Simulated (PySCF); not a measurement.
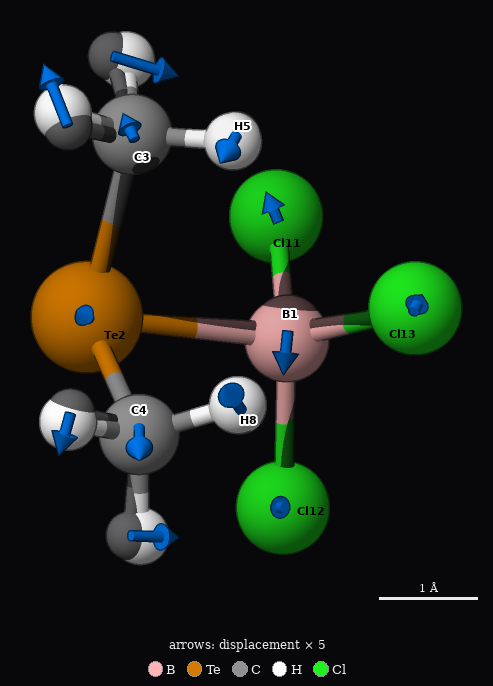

This is a relaxation of C₂H₆BCl₃Te. The starting structure is drawn faded, the final one solid; blue arrows show the displacements, 5 times their true length. The two geometries are superimposed by the best rigid fit.

Style: ball-and-stick. Shown from a free direction.

The start comes from GFN2-xTB. Its atoms were then displaced at random by about 0.03 Å.

These are results of PBE0-D3(BJ)/def2-SVP geometry optimisation, gas phase (PySCF), not measurements. 

What did the optimiser do to the structure, and how much energy did it gain?

Answer. An H atom moves most after the best rigid fit: 0.15 Å. Largest moves by element: H 0.15 Å, C 0.12 Å, B 0.09 Å, Cl 0.07 Å, Te 0.05 Å. Near-neighbour distances that change, for instance: B–Cl 1.719 → 1.821 Å, C–Te 2.034 → 2.134 Å, B–Cl 1.898 → 1.820 Å, C–H 1.172 → 1.097 Å. Bond angles that change, for instance: H–C–H 101.7° → 110.8°, Te–C–H 113.4° → 106.6°, Cl–B–Cl 120.2° → 113.7°. After 10 geometry steps the energy has fallen by 50.6 kJ/mol. The run took 2.5 min on 1 thread of Arm Neoverse V1 (shared host).
